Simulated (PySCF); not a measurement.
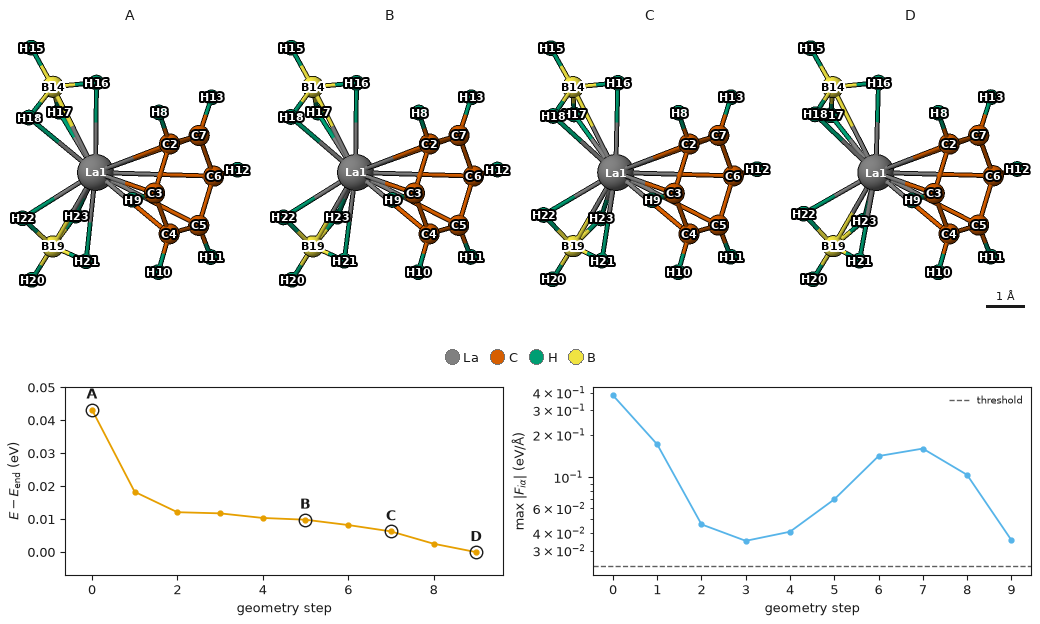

Frames of a relaxation of C6H14B2La (charge +1), marked on the history of the run. Style: ball-and-stick. Shown at a tilt.

The start is a saddle point found before, displaced along its imaginary mode.

These are results of RKS B3LYP, La lcecp-1-SVP with ECP46, C def2-SVP, H def2-SVP, B def2-SVP; non-relativistic Hamiltonian with scalar-relativistic core potentials; density fitting in PySCF, not measurements. Set-up: symmetry kept (C2).

Question: Describe the path.

Answer: The run was cut off at its time limit before the relaxation converged, so the last structure is only a point on the way. After 9 geometry steps the energy has fallen by 0.043 eV. Largest force component: 0.38 eV/Å at the start, 0.036 eV/Å at the end. The largest moves after the best rigid fit, 0.26 Å, are those of H17, H18, H22 and H23. By element the largest moves are H 0.26 Å, B 0.02 Å, C 0.01 Å, La 0.01 Å. Some distances before and after: B14–H18 1.290 → 1.269 Å, B14–H16 1.277 → 1.257 Å, La1–C2 3.175 → 3.159 Å, La1–C3 3.171 → 3.154 Å. Cost: 9.1 min on 4 threads of Arm Neoverse V2, on a shared host, peak memory 5.7 GiB. From step 0 to 5: H atoms move most (0.06 Å), energy −0.033 eV. From step 5 to 7: H atoms move most (0.11 Å), energy −0.004 eV. From step 7 to 9: H atoms move most (0.10 Å), energy −0.006 eV.

```csv
step,"E − E(0), eV","largest force component, eV/Å"
0,0.0000,0.3835
1,-0.0250,0.1714
2,-0.0312,0.0461
3,-0.0315,0.0352
4,-0.0329,0.0409
5,-0.0334,0.0696
6,-0.0351,0.1415
7,-0.0370,0.1600
8,-0.0407,0.1040
9,-0.0433,0.0357
```
